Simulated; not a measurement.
# Mg32O31N (charge +1): geometry relaxation (part 1 of 3)

- system: Mg32O31N (defect cell, 64 atoms in the cell, total charge +1)
- method: DFT, PBEsol, PAW, plane waves

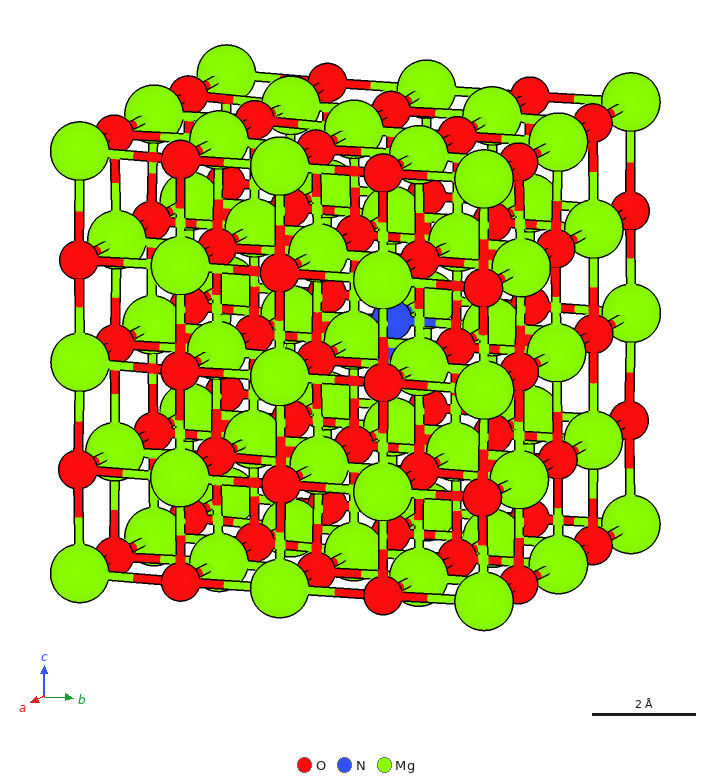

Fig. 1: The input geometry (ball-and-stick view of the cell of the calculation, seen slightly off an axis). Near neighbours in the crystal (not all of them lie inside the picture): O has 6 Mg at 2.03 to 2.19 Å; N has 6 Mg at 2.07 to 2.13 Å; Mg has 6 O at 2.03 to 2.19 Å; Mg has 1 N at 2.07 to 2.13 Å and 5 O at 2.05 to 2.16 Å.

## Input
```yaml
crystal:
  lattice:
    - [8.428808, 0.000000, 0.000000]
    - [0.000000, 8.428808, 0.000000]
    - [0.000000, 0.000000, 8.428808]
  atoms:
    - { symbol: O, position: [0.249284, 0.997397, 0.000072] }
    - { symbol: O, position: [0.249957, 0.999766, 0.500894] }
    - { symbol: O, position: [0.251564, 0.499198, 0.997155] }
    - { symbol: O, position: [0.749446, 0.995041, 0.998354] }
    - { symbol: O, position: [0.747493, 0.996070, 0.501482] }
    - { symbol: O, position: [0.750986, 0.494723, 0.996432] }
    - { symbol: O, position: [0.756160, 0.496762, 0.498145] }
    - { symbol: O, position: [0.998187, 0.249849, 0.000870] }
    - { symbol: O, position: [0.000436, 0.249470, 0.500641] }
    - { symbol: O, position: [0.001810, 0.751931, 0.002380] }
    - { symbol: O, position: [0.003456, 0.752954, 0.506841] }
    - { symbol: O, position: [0.498126, 0.251677, 0.003798] }
    - { symbol: O, position: [0.501779, 0.251255, 0.497178] }
    - { symbol: O, position: [0.499700, 0.752937, 0.999118] }
    - { symbol: O, position: [0.502368, 0.749925, 0.499685] }
    - { symbol: O, position: [0.001041, 0.996828, 0.250482] }
    - { symbol: O, position: [0.002282, 0.999806, 0.746911] }
    - { symbol: O, position: [0.999725, 0.498865, 0.248156] }
    - { symbol: O, position: [0.004577, 0.497045, 0.749976] }
    - { symbol: O, position: [0.502280, 0.002691, 0.249555] }
    - { symbol: O, position: [0.502197, 0.996923, 0.748754] }
    - { symbol: O, position: [0.502980, 0.499082, 0.250782] }
    - { symbol: O, position: [0.496928, 0.500098, 0.749101] }
    - { symbol: O, position: [0.246171, 0.249685, 0.248387] }
    - { symbol: O, position: [0.252515, 0.249514, 0.751707] }
    - { symbol: O, position: [0.252636, 0.751603, 0.248867] }
    - { symbol: O, position: [0.247593, 0.748445, 0.749877] }
    - { symbol: O, position: [0.753712, 0.248661, 0.253650] }
    - { symbol: O, position: [0.753601, 0.251343, 0.747821] }
    - { symbol: O, position: [0.746562, 0.748752, 0.249566] }
    - { symbol: O, position: [0.747526, 0.750469, 0.750900] }
    - { symbol: N, position: [0.248407, 0.499684, 0.501263], spin: 0.286 }
    - { symbol: Mg, position: [0.999760, 0.000833, 0.004636] }
    - { symbol: Mg, position: [0.997555, 0.001147, 0.504275] }
    - { symbol: Mg, position: [0.004229, 0.497132, 0.002441] }
    - { symbol: Mg, position: [0.002777, 0.496750, 0.503983], spin: 0.286 }
    - { symbol: Mg, position: [0.497488, 0.002368, 0.000447] }
    - { symbol: Mg, position: [0.499724, 0.998377, 0.501925] }
    - { symbol: Mg, position: [0.502061, 0.498195, 0.998383] }
    - { symbol: Mg, position: [0.500741, 0.497214, 0.498898], spin: 0.286 }
    - { symbol: Mg, position: [0.252548, 0.251826, 0.993321] }
    - { symbol: Mg, position: [0.251206, 0.249680, 0.497612], spin: 0.286 }
    - { symbol: Mg, position: [0.249347, 0.748421, 0.000518] }
    - { symbol: Mg, position: [0.254169, 0.749712, 0.502246], spin: 0.286 }
    - { symbol: Mg, position: [0.746302, 0.253370, 0.001370] }
    - { symbol: Mg, position: [0.747825, 0.248338, 0.503208] }
    - { symbol: Mg, position: [0.749629, 0.748516, 0.999721] }
    - { symbol: Mg, position: [0.755478, 0.751353, 0.499732] }
    - { symbol: Mg, position: [0.248857, 0.998526, 0.249047] }
    - { symbol: Mg, position: [0.250577, 0.000419, 0.749652] }
    - { symbol: Mg, position: [0.250152, 0.503050, 0.248338], spin: 0.286 }
    - { symbol: Mg, position: [0.247501, 0.498759, 0.748738], spin: 0.286 }
    - { symbol: Mg, position: [0.750514, 0.997554, 0.247024] }
    - { symbol: Mg, position: [0.749574, 0.002075, 0.749091] }
    - { symbol: Mg, position: [0.744111, 0.500343, 0.247179] }
    - { symbol: Mg, position: [0.751128, 0.500129, 0.751344] }
    - { symbol: Mg, position: [0.001055, 0.249111, 0.247873] }
    - { symbol: Mg, position: [0.999656, 0.249888, 0.749715] }
    - { symbol: Mg, position: [0.999631, 0.750630, 0.247458] }
    - { symbol: Mg, position: [0.999140, 0.750288, 0.749140] }
    - { symbol: Mg, position: [0.500674, 0.248972, 0.247997] }
    - { symbol: Mg, position: [0.496902, 0.250410, 0.747659] }
    - { symbol: Mg, position: [0.501049, 0.749999, 0.251100] }
    - { symbol: Mg, position: [0.499916, 0.754856, 0.747949] }
  symmetry: { detect: false }
kpoints:
  mp_grid: { grid: [1, 1, 1], shift: [0.25, 0.25, 0.25] }
hamiltonian:
  xc: pbesol
total_charge: 1
magnetization:
  spin_polarized: true
scf:
  occupations: { method: fermi_dirac, width: 0.01 }
relax:
  f_tol: 0.03
  max_steps: 80
  escape_saddle: false
  adjacent_minimum: "off"
output:
  forces: true
  eigenvalues: true
  populations: true
  charged_corrections: { epsilon: 9.8 }
```

Command:
```bash
dft run in.yaml --threads 8 --pin off --max-ram 17100MiB --runs-dir r --events-out ev --progress --plain
```

## Output
```
Pseudopotentials: kind: paw
Functional definition: PBEsol
  exchange = pbesol_x
  correlation = pbesol_c
Crystal: 64 atoms, lattice volume = 598.823 Å³
Basis set: ecut = 420 eV, 11753 PW (Γ), exchange–correlation on 120×120×120 points (8 copies of the dense FFT grid, shifted against one another)
Bands: 321, of which v1, the nominal top of the filled ones, is band 255 counted from 1 (254 counted from 0)
Symmetry: 1 space group operations
k-points: 1
Non-local potential: O, projectors of the file, l = 0: 2, l = 1: 2, l = 2: 1
Non-local potential: N, projectors of the file, l = 0: 2, l = 1: 2, l = 2: 1
Non-local potential: Mg, projectors of the file, l = 0: 3, l = 1: 2, l = 2: 1
PAW form: soft (Blöchl's): semilocal exchange-correlation on the pseudo side does not see the compensation charge
PAW frozen core: O, regenerated for the run's functional, and the local potential with it (the file was generated under x = pbe(κ = 0.804, μ = 0.2195149727645171), c = pbe(β = 0.06672455060314922))
PAW frozen core: N, regenerated for the run's functional, and the local potential with it (the file was generated under x = pbe(κ = 0.804, μ = 0.2195149727645171), c = pbe(β = 0.06672455060314922))
PAW frozen core: Mg, regenerated for the run's functional, and the local potential with it (the file was generated under x = pbe(κ = 0.804, μ = 0.2195149727645171), c = pbe(β = 0.06672455060314922))
PAW one-centre angular grid: O, 110 points (default); XC on 64 Gauss nodes
PAW one-centre angular grid: N, 110 points (default); XC on 64 Gauss nodes
PAW one-centre angular grid: Mg, 110 points (default); XC on 64 Gauss nodes
Initial density: superposition of atomic densities (chi_scale 0.1, normalization cell, long waves kept (reshape's long-wave potential 0.17 eV rms))
Starting moments: Σ|m| = 2.002 μB on 7 of 64 sites
Initial wavefunctions: pseudopotential atomic-orbital guess
Functional: x = pbesol(κ = 0.804, μ = 0.12345679012345678), c = pbesol(β = 0.046)
SCF iter   1: F=—  HF=-79054.877469 eV  |F-HF|=—  |Δ(HF+E_count)|=         —  Δρ=4.84e-2 (↑3.80e-2 ↓4.84e-2)  dr2=3.19e1  dr2_m=1.09e0  M=0.212 μB ∫|m|=0.272 μB  β_m=0.30  ethr=3.10e-3  ⟨swp⟩=6.0  Hψ=2758  notcnv=0  defer=15
preconditioner: auto → Kerker (q_TF=auto, 2.656 Å⁻¹)  [metal: Δε(μ)=0.007 eV  Ē_g=15.498 eV  σ=0.010 eV  W_gap=0.17  n_scr=178 (ndim 8)  ℏωp=24.2 eV  f_vac=0.000  D(μ)=91.02/eV (n_scr^D=1418)]
spin=Collinear: Kerker preconditioning applied to the charge; magnetization (m = ρ↑ − ρ↓) channel mixes plain (no charge-response kernel on spin).
SCF iter   2: F=—  HF=-79051.247134 eV  |F-HF|=—  |Δ(HF+E_count)|=    3.63e0  Δρ=3.34e-2 (↑2.61e-2 ↓3.34e-2)  dr2=1.67e1  dr2_m=5.43e-1  M=0.656 μB ∫|m|=0.678 μB  β_m=0.30  ethr=3.10e-3  ⟨swp⟩=2.0  Hψ=942  notcnv=0  defer=122
SCF iter   3: F=—  HF=-79050.768074 eV  |F-HF|=—  |Δ(HF+E_count)|=   4.79e-1  Δρ=2.76e-2 (↑1.29e-2 ↓2.76e-2)  dr2=8.43e0  dr2_m=9.29e-1  M=2.000 μB ∫|m|=2.016 μB  β_m=0.30  ethr=3.10e-3  ⟨swp⟩=4.0  Hψ=984  notcnv=0  defer=122
SCF iter   4: F=—  HF=-79049.842065 eV  |F-HF|=—  |Δ(HF+E_count)|=   9.26e-1  Δρ=1.67e-2 (↑9.33e-3 ↓1.67e-2)  dr2=2.30e0  dr2_m=3.87e-1  M=2.000 μB ∫|m|=2.016 μB  β_m=0.30  ethr=1.65e-3  ⟨swp⟩=2.0  Hψ=942  notcnv=0  defer=122
SCF iter   5: F=—  HF=-79050.058661 eV  |F-HF|=—  |Δ(HF+E_count)|=   2.17e-1  Δρ=1.55e-2 (↑8.14e-3 ↓1.55e-2)  dr2=5.60e0  dr2_m=1.98e-1  M=1.744 μB ∫|m|=1.802 μB  β_m=0.30  ethr=4.51e-4  ⟨swp⟩=2.0  Hψ=942  notcnv=0  defer=122
SCF iter   6: F=—  HF=-79049.791813 eV  |F-HF|=—  |Δ(HF+E_count)|=   2.67e-1  Δρ=6.59e-3 (↑6.59e-3 ↓6.20e-3)  dr2=1.12e0  dr2_m=7.65e-2  M=1.998 μB ∫|m|=2.048 μB  β_m=0.30  ethr=4.51e-4  ⟨swp⟩=2.0  Hψ=722  notcnv=0  defer=122
SCF iter   7: F=—  HF=-79049.770708 eV  |F-HF|=—  |Δ(HF+E_count)|=   2.11e-2  Δρ=6.87e-3 (↑4.16e-3 ↓6.87e-3)  dr2=1.26e-1  dr2_m=1.53e-1  M=2.000 μB ∫|m|=2.083 μB  β_m=0.30  ethr=2.20e-4  ⟨swp⟩=2.0  Hψ=734  notcnv=0  defer=122
SCF iter   8: F=—  HF=-79049.824493 eV  |F-HF|=—  |Δ(HF+E_count)|=   5.38e-2  Δρ=7.18e-3 (↑2.83e-3 ↓7.18e-3)  dr2=2.58e-1  dr2_m=1.26e-1  M=2.000 μB ∫|m|=2.103 μB  β_m=0.30  ethr=2.48e-5  ⟨swp⟩=2.0  Hψ=832  notcnv=0  defer=122
SCF iter   9: F=—  HF=-79049.835020 eV  |F-HF|=—  |Δ(HF+E_count)|=   1.05e-2  Δρ=4.45e-3 (↑2.23e-3 ↓4.45e-3)  dr2=9.42e-2  dr2_m=5.82e-2  M=2.000 μB ∫|m|=2.113 μB  β_m=0.30  ethr=2.48e-5  ⟨swp⟩=2.0  Hψ=628  notcnv=0  defer=122
SCF iter  10: F=—  HF=-79049.847054 eV  |F-HF|=—  |Δ(HF+E_count)|=   1.20e-2  Δρ=3.84e-3 (↑1.57e-3 ↓3.84e-3)  dr2=1.01e-1  dr2_m=3.77e-2  M=2.000 μB ∫|m|=2.120 μB  β_m=0.30  ethr=1.85e-5  ⟨swp⟩=1.5  Hψ=621  notcnv=0  defer=122
Mixer restart at iter 10: flushing history
spin-set hold released at iteration 10 (site moments contracting): the magnetisation degrees of freedom join the quasi-Newton model from the next iteration; the mixer history was flushed
SCF iter  11: F=—  HF=-79049.848663 eV  |F-HF|=—  |Δ(HF+E_count)|=   1.61e-3  Δρ=2.11e-3 (↑1.39e-3 ↓2.11e-3)  dr2=2.70e-2  dr2_m=1.53e-2  M=2.000 μB ∫|m|=2.127 μB  β_m=0.48  ethr=1.85e-5  ⟨swp⟩=2.0  Hψ=722  notcnv=0  defer=122
preconditioner: auto → Resta (q_TF=auto, 2.656 Å⁻¹)  ε∞=3.4  [insulator: Δε(μ)=0.105 eV  Ē_g=15.686 eV  σ=0.010 eV  W_gap=0.99  n_scr=178 (ndim 8)  ℏωp=24.2 eV  f_vac=0.000  D(μ)=1.06/eV (n_scr^D=0)  ε∞_Penn≈3.4]
spin=Collinear: Resta preconditioning applied to the charge; magnetization (m = ρ↑ − ρ↓) channel mixes plain (no charge-response kernel on spin).
SCF iter  12: F=—  HF=-79049.853109 eV  |F-HF|=—  |Δ(HF+E_count)|=   4.45e-3  Δρ=1.61e-3 (↑5.24e-4 ↓1.61e-3)  dr2=3.87e-2  dr2_m=5.21e-3  M=2.000 μB ∫|m|=2.146 μB  β_m=0.50  ethr=5.30e-6  ⟨swp⟩=2.5  Hψ=723  notcnv=0  defer=122
SCF iter  13: F=—  HF=-79049.850396 eV  |F-HF|=—  |Δ(HF+E_count)|=   2.71e-3  Δρ=5.78e-4 (↑2.36e-4 ↓5.78e-4)  dr2=2.00e-3  dr2_m=5.52e-4  M=2.000 μB ∫|m|=2.157 μB  β_m=0.63  ethr=5.30e-6  ⟨swp⟩=2.5  Hψ=723  notcnv=0  defer=122
SCF iter  14: F=—  HF=-79049.844611 eV  |F-HF|=—  |Δ(HF+E_count)|=   5.78e-3  Δρ=4.86e-4 (↑1.20e-4 ↓4.86e-4)  dr2=2.37e-3  dr2_m=3.34e-4  M=2.000 μB ∫|m|=2.159 μB  β_m=0.63  ethr=3.93e-7  ⟨swp⟩=2.0  Hψ=883  notcnv=0  defer=122
SCF iter  15: F=—  HF=-79049.844497 eV  |F-HF|=—  |Δ(HF+E_count)|=   1.14e-4  Δρ=1.46e-4 (↑4.54e-5 ↓1.46e-4)  dr2=2.41e-4  dr2_m=3.02e-5  M=2.000 μB ∫|m|=2.160 μB  β_m=0.68  ethr=3.93e-7  ⟨swp⟩=2.0  Hψ=712  notcnv=0  defer=122
SCF iter  16: F=—  HF=-79049.844481 eV  |F-HF|=—  |Δ(HF+E_count)|=   1.54e-5  Δρ=2.52e-5 (↑1.87e-5 ↓2.52e-5)  dr2=7.60e-6  dr2_m=8.40e-7  M=2.000 μB ∫|m|=2.162 μB  β_m=0.69  ethr=4.41e-9  ⟨swp⟩=12.0  Hψ=3727  notcnv=0
SCF iter  17: F=-79049.844479 eV  HF=-79049.844481 eV  |F-HF|=1.56e-6  |Δ(HF+E_count)|=   5.66e-7  Δρ=1.71e-5 (↑1.07e-5 ↓1.71e-5)  dr2=2.48e-6  dr2_m=3.63e-7  M=2.000 μB ∫|m|=2.162 μB  ethr=1.49e-9  ⟨swp⟩=4.0  Hψ=1715  notcnv=0
SCF 1 converged in 17 iterations: F = -79049.844479 eV  dr2 = 2.48e-6
  greatest PAW one-centre occupation: 1.000 electrons in one spin orbital (limit 2), on the Mg atom at site 51 (counted from 0), in its partial waves of l = 0
relax step   1: F+E_penalty+E_count = -79049.84447917 eV  Δ(F+E_penalty+E_count) = +0.000e0 eV  max|allowed force component| = 1.184e0 eV/Å  Δτ_max = 0.0000 Å  (17 SCF iters, dr2 threshold 2.25e-5 eV, accepted)
Initial density: handed on by an earlier stage of this run
Starting moments: Σ|m| = 2.002 μB on 7 of 64 sites; this step starts from the density that it was given
Initial wavefunctions: those handed on with the density
iter 1 solved again at ethr=1.45e-4 eV; its pass at ethr=3.10e-3 eV (dr2=7.39e-1 eV) is discarded
preconditioner: auto → Resta (q_TF=auto, 2.656 Å⁻¹)  ε∞=3.4  [insulator: Δε(μ)=0.245 eV  Ē_g=15.696 eV  σ=0.010 eV  W_gap=1.00  n_scr=178 (ndim 8)  ℏωp=24.2 eV  f_vac=0.000  D(μ)=0.00/eV (n_scr^D=0)  ε∞_Penn≈3.4]
spin=Collinear: Resta preconditioning applied to the charge; magnetization (m = ρ↑ − ρ↓) channel mixes plain (no charge-response kernel on spin).
relax step   2: F+E_penalty+E_count = -79050.30652158 eV  Δ(F+E_penalty+E_count) = -4.620e-1 eV  max|allowed force component| = 6.659e-1 eV/Å  Δτ_max = 0.0561 Å  (7 SCF iters, dr2 threshold 8.76e-5 eV, accepted)
preconditioner: auto → Resta (q_TF=auto, 2.656 Å⁻¹)  ε∞=3.4  [insulator: Δε(μ)=0.879 eV  Ē_g=15.667 eV  σ=0.010 eV  W_gap=1.00  n_scr=178 (ndim 8)  ℏωp=24.2 eV  f_vac=0.000  D(μ)=0.00/eV (n_scr^D=0)  ε∞_Penn≈3.4]
spin=Collinear: Resta preconditioning applied to the charge; magnetization (m = ρ↑ − ρ↓) channel mixes plain (no charge-response kernel on spin).
relax step   3: F+E_penalty+E_count = -79050.05620000 eV  Δ(F+E_penalty+E_count) = +2.503e-1 eV  max|allowed force component| = 9.752e-1 eV/Å  Δτ_max = 0.1765 Å  (7 SCF iters, dr2 threshold 2.77e-5 eV, rejected (line search))
preconditioner: auto → Resta (q_TF=auto, 2.656 Å⁻¹)  ε∞=3.4  [insulator: Δε(μ)=0.369 eV  Ē_g=15.689 eV  σ=0.010 eV  W_gap=1.00  n_scr=178 (ndim 8)  ℏωp=24.2 eV  f_vac=0.000  D(μ)=0.00/eV (n_scr^D=0)  ε∞_Penn≈3.4]
spin=Collinear: Resta preconditioning applied to the charge; magnetization (m = ρ↑ − ρ↓) channel mixes plain (no charge-response kernel on spin).
```

A run of the PBEsol relaxation behind this (64 atoms in its input) took 6.9 s (wall time) on one NVIDIA GB200 GPU, with 8 threads of Arm Neoverse V2. The host was shared, so the time is rough. The program was a development build.
